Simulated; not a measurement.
# Run report: AlClOF (charge +1), geometry relaxation

The run: geometry relaxation of AlClOF, charge +1. Method and program: r2SCAN/def2-SVP, RKS.

The geometry comes from this level: PBE0-D4/def2-TZVP.

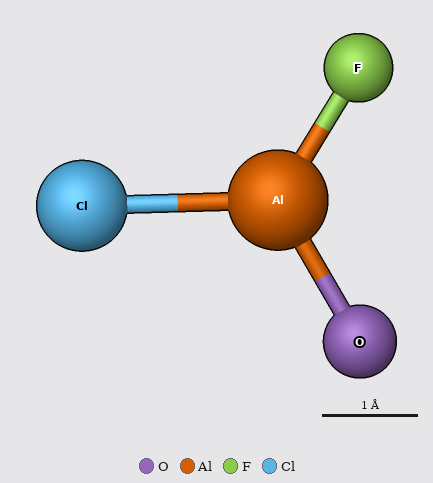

Fig. 1: The starting structure (ball-and-stick view, seen on its broad side). Sticks mark near contacts. Bond lengths as drawn: Al–Cl 2.06 Å, Al–F 1.63 Å and Al–O 1.72 Å.

## Input file
```yaml
crystal:
  periodic: [false, false, false]
  atoms:
    - {symbol: O, position_ang: [0.993300, 0.591700, 1.294800]}
    - {symbol: Al, position_ang: [0.061900, -0.095200, 0.016700]}
    - {symbol: F, position_ang: [0.278100, -1.671200, -0.348900]}
    - {symbol: Cl, position_ang: [-1.277700, 1.114400, -0.982900]}
basis:
  gaussian:
    orbitals: def2-SVP
total_charge: 1
hamiltonian:
  xc: r2scan
relax: {}
```

Hardware: 1 thread of Arm Neoverse V2, 112 GiB of memory available, shared host.

Launched with:
```bash
dft run in.yaml --threads 1 --pin off --max-ram 3480MiB --events-out events.jsonl --progress --plain --runs-dir runs
```

## The program's output
```
The last accepted step is kept in runs//last_step.txt (removed where the run ends without a failure and the disk answers)
Functional definition: r2SCAN
  name "r2SCAN"
  parameter k0 = 0.174
  parameter k1 = 0.065
  parameter a1 = 4.9479
  exchange = r2scan_x(k0 = k0, k1 = k1, a1 = a1)
  correlation = r2scan_c
679 factors; their error is unknown
mean field evaluation 1: about -23820.3531 eV, gradient 1.2e2 eV
mean field evaluation 2: about -23387.3813 eV, gradient 3.6e2 eV
mean field evaluation 4: about -23798.2734 eV, gradient 1.4e2 eV
mean field evaluation 8: about -23859.5265 eV, gradient 2.8e0 eV
mean field evaluation 16: about -23857.6333 eV, gradient 1.9e1 eV
mean field evaluation 32: about -23850.8403 eV, gradient 4.0e1 eV
mean field evaluation 64: about -23859.2343 eV, gradient 8.7e0 eV
mean field -23859.53510706 eV, -876.8217426108 hartree, gradient 1.1e-5 eV, S^2 0.000000; 6 other end points of the search recorded, 0 dependent functions left out
the calculation of the forces begins
reference -23859.53511741 eV, -876.8217429910 hartree; 23, 23 occupied and 41, 41 virtual orbitals, 679 factors
relax step   1: F+E_penalty+E_count = -23859.53510706 eV  Δ(F+E_penalty+E_count) = +0.000e0 eV  max|allowed force component| = 7.547e-1 eV/Å  Δτ_max = 0.0000 Å  (332 SCF iters, accepted)
these checks for a lower state are left out or cut short: starts, cluster_reference, orbital_swaps, neighbouring_geometries, increment
679 factors; their error is unknown
mean field -23859.65414116 eV, -876.8261170330 hartree, gradient 1.7e-5 eV, S^2 0.000000; 0 other end points of the search recorded, 0 dependent functions left out
the calculation of the forces begins
reference -23859.65415143 eV, -876.8261174107 hartree; 23, 23 occupied and 41, 41 virtual orbitals, 679 factors
relax step   2: F+E_penalty+E_count = -23859.65414116 eV  Δ(F+E_penalty+E_count) = -1.190e-1 eV  max|allowed force component| = 6.655e-1 eV/Å  Δτ_max = 0.0863 Å  (42 SCF iters, accepted)
these checks for a lower state are left out or cut short: starts, cluster_reference, orbital_swaps, neighbouring_geometries, increment
679 factors; their error is unknown
mean field evaluation 96: about -23859.9254 eV, gradient 3.3e-3 eV
mean field -23859.92538076 eV, -876.8360849046 hartree, gradient 9.8e-6 eV, S^2 0.000000; 0 other end points of the search recorded, 0 dependent functions left out
the calculation of the forces begins
reference -23859.92539076 eV, -876.8360852723 hartree; 23, 23 occupied and 41, 41 virtual orbitals, 679 factors
relax step   3: F+E_penalty+E_count = -23859.92538076 eV  Δ(F+E_penalty+E_count) = -2.712e-1 eV  max|allowed force component| = 1.071e0 eV/Å  Δτ_max = 0.1975 Å  (44 SCF iters, accepted)
these checks for a lower state are left out or cut short: starts, cluster_reference, orbital_swaps, neighbouring_geometries, increment
679 factors; their error is unknown
mean field -23860.43229725 eV, -876.8547137421 hartree, gradient 7.4e-6 eV, S^2 0.000000; 0 other end points of the search recorded, 0 dependent functions left out
the calculation of the forces begins
reference -23860.43230705 eV, -876.8547141023 hartree; 23, 23 occupied and 41, 41 virtual orbitals, 679 factors
relax step   4: F+E_penalty+E_count = -23860.43229725 eV  Δ(F+E_penalty+E_count) = -5.069e-1 eV  max|allowed force component| = 1.877e0 eV/Å  Δτ_max = 0.1950 Å  (41 SCF iters, accepted)
these checks for a lower state are left out or cut short: starts, cluster_reference, orbital_swaps, neighbouring_geometries, increment
679 factors; their error is unknown
mean field -23861.20544712 eV, -876.8831264756 hartree, gradient 6.5e-6 eV, S^2 0.000000; 0 other end points of the search recorded, 0 dependent functions left out
the calculation of the forces begins
reference -23861.20545706 eV, -876.8831268409 hartree; 23, 23 occupied and 41, 41 virtual orbitals, 679 factors
relax step   5: F+E_penalty+E_count = -23861.20544712 eV  Δ(F+E_penalty+E_count) = -7.731e-1 eV  max|allowed force component| = 2.147e0 eV/Å  Δτ_max = 0.1954 Å  (35 SCF iters, accepted)
these checks for a lower state are left out or cut short: starts, cluster_reference, orbital_swaps, neighbouring_geometries, increment
679 factors; their error is unknown
mean field -23861.83821269 eV, -876.9063801816 hartree, gradient 1.1e-5 eV, S^2 0.000000; 0 other end points of the search recorded, 0 dependent functions left out
the calculation of the forces begins
reference -23861.83822277 eV, -876.9063805520 hartree; 23, 23 occupied and 41, 41 virtual orbitals, 679 factors
relax step   6: F+E_penalty+E_count = -23861.83821269 eV  Δ(F+E_penalty+E_count) = -6.328e-1 eV  max|allowed force component| = 1.314e0 eV/Å  Δτ_max = 0.1951 Å  (33 SCF iters, accepted)
these checks for a lower state are left out or cut short: starts, cluster_reference, orbital_swaps, neighbouring_geometries, increment
679 factors; their error is unknown
mean field evaluation 128: about -23861.9163 eV, gradient 1.5e-4 eV
mean field -23861.91625302 eV, -876.9092481106 hartree, gradient 1.2e-5 eV, S^2 0.000000; 0 other end points of the search recorded, 0 dependent functions left out
the calculation of the forces begins
reference -23861.91626325 eV, -876.9092484866 hartree; 23, 23 occupied and 41, 41 virtual orbitals, 679 factors
relax step   7: F+E_penalty+E_count = -23861.91625302 eV  Δ(F+E_penalty+E_count) = -7.804e-2 eV  max|allowed force component| = 8.267e-1 eV/Å  Δτ_max = 0.0975 Å  (35 SCF iters, accepted)
these checks for a lower state are left out or cut short: starts, cluster_reference, orbital_swaps, neighbouring_geometries, increment
679 factors; their error is unknown
mean field -23861.97806365 eV, -876.9115196094 hartree, gradient 1.7e-5 eV, S^2 0.000000; 0 other end points of the search recorded, 0 dependent functions left out
the calculation of the forces begins
reference -23861.97807384 eV, -876.9115199841 hartree; 23, 23 occupied and 41, 41 virtual orbitals, 679 factors
relax step   8: F+E_penalty+E_count = -23861.97806365 eV  Δ(F+E_penalty+E_count) = -6.181e-2 eV  max|allowed force component| = 3.572e-1 eV/Å  Δτ_max = 0.1560 Å  (34 SCF iters, accepted)
these checks for a lower state are left out or cut short: starts, cluster_reference, orbital_swaps, neighbouring_geometries, increment
679 factors; their error is unknown
mean field -23861.98086464 eV, -876.9116225438 hartree, gradient 1.3e-5 eV, S^2 0.000000; 0 other end points of the search recorded, 0 dependent functions left out
the calculation of the forces begins
reference -23861.98087487 eV, -876.9116229201 hartree; 23, 23 occupied and 41, 41 virtual orbitals, 679 factors
relax step   9: F+E_penalty+E_count = -23861.98086464 eV  Δ(F+E_penalty+E_count) = -2.801e-3 eV  max|allowed force component| = 4.805e-1 eV/Å  Δτ_max = 0.0356 Å  (28 SCF iters, accepted)
these checks for a lower state are left out or cut short: starts, cluster_reference, orbital_swaps, neighbouring_geometries, increment
679 factors; their error is unknown
mean field -23861.98374323 eV, -876.9117283303 hartree, gradient 1.8e-5 eV, S^2 0.000000; 0 other end points of the search recorded, 0 dependent functions left out
the calculation of the forces begins
reference -23861.98375345 eV, -876.9117287056 hartree; 23, 23 occupied and 41, 41 virtual orbitals, 679 factors
relax step  10: F+E_penalty+E_count = -23861.98374323 eV  Δ(F+E_penalty+E_count) = -2.879e-3 eV  max|allowed force component| = 2.147e-2 eV/Å  Δτ_max = 0.0073 Å  (30 SCF iters, accepted)
these checks for a lower state are left out or cut short: starts, cluster_reference, orbital_swaps, neighbouring_geometries, increment
679 factors; their error is unknown
mean field -23861.98377259 eV, -876.9117294092 hartree, gradient 1.2e-5 eV, S^2 0.000000; 0 other end points of the search recorded, 0 dependent functions left out
the calculation of the forces begins
reference -23861.98378280 eV, -876.9117297845 hartree; 23, 23 occupied and 41, 41 virtual orbitals, 679 factors
relax step  11: F+E_penalty+E_count = -23861.98377259 eV  Δ(F+E_penalty+E_count) = -2.936e-5 eV  max|allowed force component| = 8.722e-4 eV/Å  Δτ_max = 0.0023 Å  (24 SCF iters, accepted)
679 factors; their error is unknown
mean field evaluation 160: about -23861.9838 eV, gradient 1.2e-5 eV
```

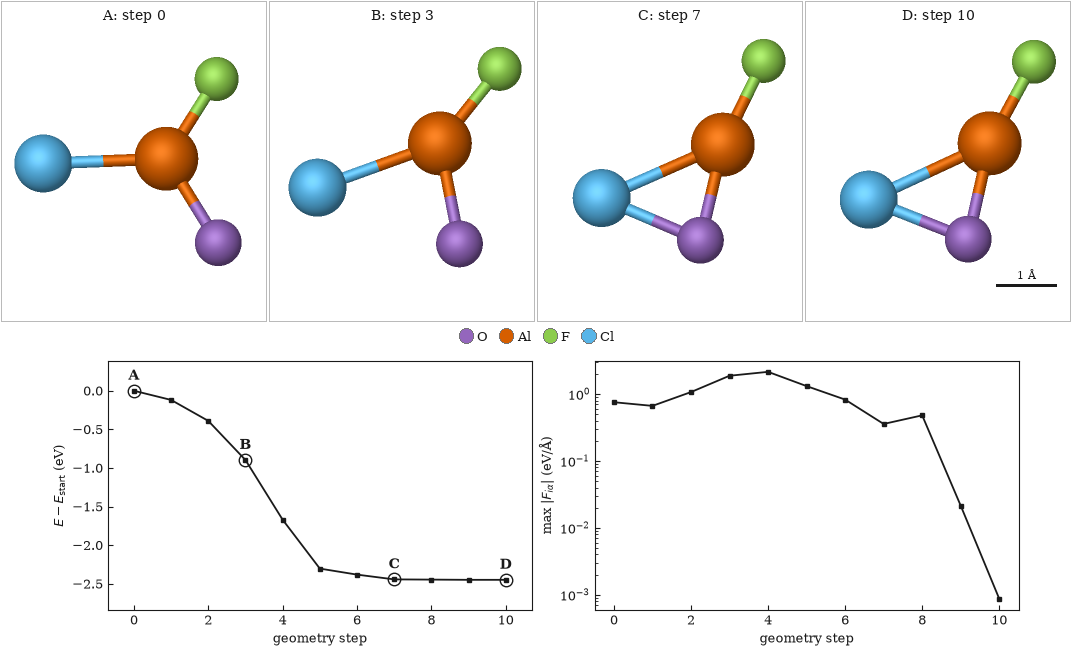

Fig. 2: Frames of the relaxation (ball-and-stick view, seen at a tilt) above the curves, on which the letters mark them (the first geometry is step 0 here and step 1 in the log).

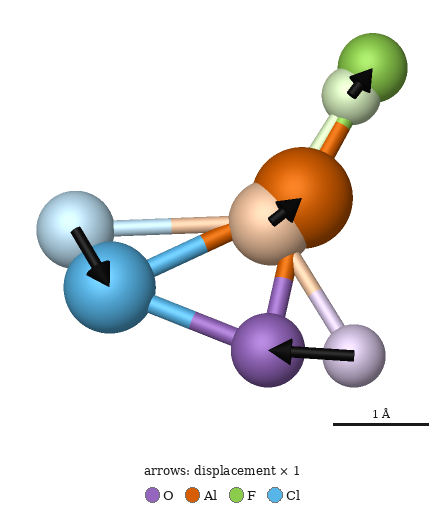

Fig. 3: Start (faint) and end (solid) with the displacements as black arrows, at true length (ball-and-stick view, seen at a tilt). The two geometries are laid on each other by the best rigid fit. O1 moves most after the best rigid fit: 0.91 Å. By element the largest moves are O 0.91 Å, Cl 0.73 Å, Al 0.42 Å, F 0.38 Å. Among the contacts that change: O1–Cl4 3.259 → 1.812 Å, Al2–Cl4 2.063 → 2.248 Å, Al2–F3 1.632 → 1.614 Å. New bonds form: O1–Cl4 (3.26 → 1.81 Å). Among the angles that change: O1–Al2–Cl4 118.4° → 52.3°, O1–Al2–F3 118.6° → 164.6°, F3–Al2–Cl4 122.9° → 143.1°. Over 10 geometry steps the energy falls by 2.449 eV. The largest force component goes from 0.75 to 0.00087 eV/Å. (Atoms are counted from 1 in the order of the input.)

```
mean field -23861.98377259 eV, -876.9117294092 hartree, gradient 1.2e-5 eV, S^2 0.000000; 1 other end points of the search recorded, 0 dependent functions left out
the calculation of the forces begins
reference -23861.98378280 eV, -876.9117297845 hartree; 23, 23 occupied and 41, 41 virtual orbitals, 679 factors
Total energy: -23861.98378280 eV, -876.9117297845 hartree
Atom 0 at     0.373785     1.050644     0.794185 Å, force    -0.000211    -0.000872    -0.000565 eV/Å
Atom 1 at     0.211873    -0.486163     0.031092 Å, force     0.000330     0.000830     0.000682 eV/Å
Atom 2 at     0.363368    -2.035934    -0.395083 Å, force     0.000170    -0.000754    -0.000105 eV/Å
Atom 3 at    -0.893426     1.411153    -0.450494 Å, force    -0.000289     0.000797    -0.000012 eV/Å
Dipole moment:    -0.002673    -0.153434    -0.061474 e Å
```

## Trajectory as extended XYZ (Å, eV, eV/Å), 11 frames, from step=1 to step=11
```
4
Properties=species:S:1:pos:R:3:forces:R:3 step=1 energy=-23859.53511
O     0.9933    0.5917    1.2948    0.1689   0.5492   0.3938
Al    0.0619   -0.0952    0.0167    0.0551  -0.7547  -0.2279
F     0.2781   -1.6712   -0.3489    0.1265  -0.4780  -0.0444
Cl   -1.2777    1.1144   -0.9829   -0.3505   0.6835  -0.1215
4
Properties=species:S:1:pos:R:3:forces:R:3 step=2 energy=-23859.65414
O     0.9485    0.6347    1.2623   -0.1446   0.4903   0.0294
Al    0.0584   -0.1495   -0.0078   -0.0423  -0.6655  -0.3001
F     0.3163   -1.7358   -0.3319    0.0145  -0.0692  -0.0106
Cl   -1.2676    1.1903   -0.9430    0.1724   0.2444   0.2813
4
Properties=species:S:1:pos:R:3:forces:R:3 step=3 energy=-23859.92538
O     0.8254    0.7518    1.1728   -1.0328   0.1468  -1.0706
Al    0.0511   -0.2741   -0.0633    0.2931  -0.4221   0.1586
F     0.3875   -1.8735   -0.3068   -0.2719   0.7749  -0.0008
Cl   -1.2085    1.3355   -0.8230    1.0116  -0.4996   0.9128
4
Properties=species:S:1:pos:R:3:forces:R:3 step=4 energy=-23860.43230
O     0.6983    0.8645    1.0771   -1.6902  -0.0870  -1.8769
Al    0.0590   -0.3592   -0.0872    0.6794  -0.3133   0.6216
F     0.4083   -1.9525   -0.3142   -0.3526   0.9205  -0.0333
Cl   -1.1099    1.3869   -0.6959    1.3634  -0.5202   1.2886
4
Properties=species:S:1:pos:R:3:forces:R:3 step=5 energy=-23861.20545
O     0.5643    0.9507    0.9638   -1.8821  -0.2464  -2.1471
Al    0.0738   -0.4204   -0.0944    0.8017   0.0487   0.8931
F     0.4167   -1.9956   -0.3215   -0.2485   0.4025  -0.1175
Cl   -0.9993    1.4051   -0.5683    1.3290  -0.2047   1.3715
4
Properties=species:S:1:pos:R:3:forces:R:3 step=6 energy=-23861.83821
O     0.4281    1.0152    0.8399   -0.9382  -0.7624  -1.3143
Al    0.0951   -0.4763   -0.0925    0.6737   0.5500   0.9447
F     0.4341   -2.0450   -0.3214   -0.2036   0.2136  -0.1406
Cl   -0.9017    1.4458   -0.4463    0.4681  -0.0013   0.5101
4
Properties=species:S:1:pos:R:3:forces:R:3 step=7 energy=-23861.91625
O     0.3612    1.0211    0.7692    0.6269  -0.6180   0.4479
Al    0.1289   -0.4917   -0.0615    0.3443   0.1811   0.4447
F     0.4305   -2.0574   -0.3301   -0.1444   0.1022  -0.1186
Cl   -0.8650    1.4677   -0.3979   -0.8267   0.3347  -0.7740
4
Properties=species:S:1:pos:R:3:forces:R:3 step=8 energy=-23861.97806
O     0.3768    1.0681    0.8042   -0.0465  -0.0222  -0.0592
Al    0.2314   -0.4788    0.0553    0.0273  -0.3572  -0.1066
F     0.3398   -2.0263   -0.4171    0.0255   0.2488   0.1228
Cl   -0.8925    1.3767   -0.4626   -0.0063   0.1306   0.0430
4
Properties=species:S:1:pos:R:3:forces:R:3 step=9 energy=-23861.98087
O     0.3732    1.0483    0.7927   -0.0131   0.0097  -0.0106
Al    0.2170   -0.4909    0.0348   -0.0760   0.4805   0.1006
F     0.3603   -2.0284   -0.3955    0.0466  -0.4442  -0.1188
Cl   -0.8949    1.4107   -0.4523    0.0425  -0.0461   0.0288
4
Properties=species:S:1:pos:R:3:forces:R:3 step=10 energy=-23861.98374
O     0.3738    1.0513    0.7945    0.0062  -0.0007   0.0065
Al    0.2126   -0.4858    0.0320    0.0018   0.0071   0.0046
F     0.3622   -2.0347   -0.3959    0.0042  -0.0215  -0.0036
Cl   -0.8930    1.4089   -0.4508   -0.0122   0.0151  -0.0075
4
Properties=species:S:1:pos:R:3:forces:R:3 step=11 energy=-23861.98377
O     0.3738    1.0506    0.7942   -0.0002  -0.0009  -0.0006
Al    0.2119   -0.4862    0.0311    0.0003   0.0008   0.0007
F     0.3634   -2.0359   -0.3951    0.0002  -0.0008  -0.0001
Cl   -0.8934    1.4112   -0.4505   -0.0003   0.0008   0.0000
```

## Summary

| quantity | value |
| --- | --- |
| outcome | converged |
| total energy | −876.911730 hartree |
| basis functions | 64 |
| largest force | 0.001 eV/Å |
| SCF solution under orbital rotations | stable |
| wall time | 52 s |
| peak memory | 0.15 GiB |
